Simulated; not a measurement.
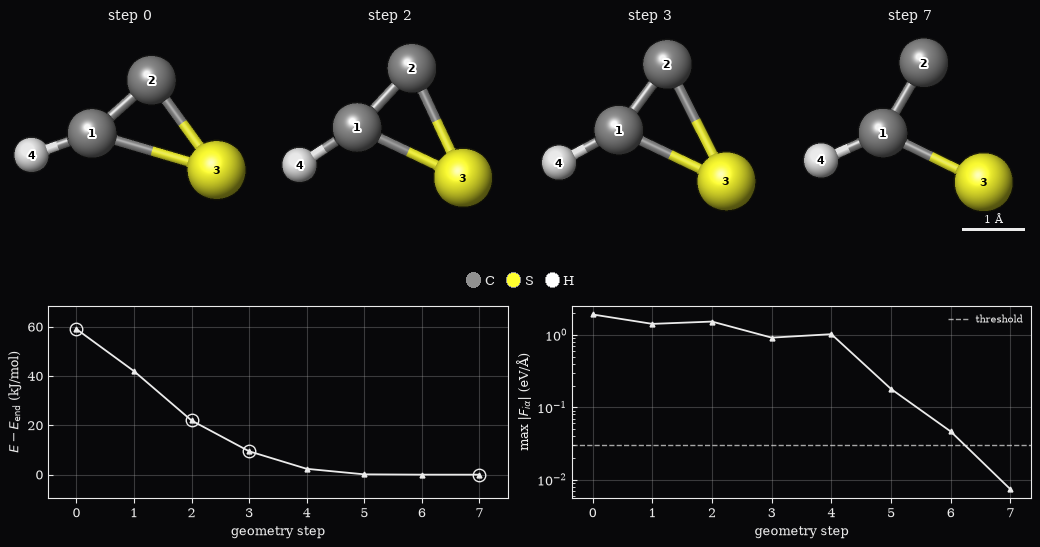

Frames of a relaxation of C₂HS (charge −1), marked on the history of the run. A ball-and-stick model, seen face on.

It is one of the separated reactants of a reaction.

Theory: RKS PBE-D4/def2-SVPD. Set-up: force threshold 0.03 eV/Å; at most 250 steps.

Question: What happens along the run?

Answer: Over 7 geometry steps the energy falls by 59.1 kJ/mol. The largest force component goes from 1.9 to 0.0074 eV/Å. The atom that moves furthest after the best rigid fit is C2 (0.31 Å). Largest moves by element: C 0.31 Å, S 0.29 Å, H 0.19 Å. Near-neighbour distances that change, for instance: C2–S3 1.804 → 2.172 Å, C1–S3 2.104 → 1.823 Å, C1–H4 1.060 → 1.099 Å, C1–C2 1.296 → 1.318 Å. Bond angles that change, for instance: C2–C1–S3 58.5° → 85.9°, S3–C1–H4 143.2° → 130.2°, C2–C1–H4 153.5° → 143.9°. The run took 6 s on 2 threads of Intel Xeon Platinum 8223CL @ 3.00GHz, with other jobs on the host. From step 0 to 2: S3 moves most (0.25 Å), energy −37.1 kJ/mol. From step 2 to 3: C2 moves most (0.09 Å), energy −12.5 kJ/mol. From step 3 to 7: C1 moves most (0.10 Å), energy −9.49 kJ/mol.

```tsv
step	E − E(0), kJ/mol	largest force component, eV/Å
0	0.00	1.9231
1	-17.08	1.4265
2	-37.11	1.5351
3	-49.60	0.9207
4	-56.72	1.0279
5	-58.95	0.1799
6	-59.08	0.0465
7	-59.09	0.0074
```
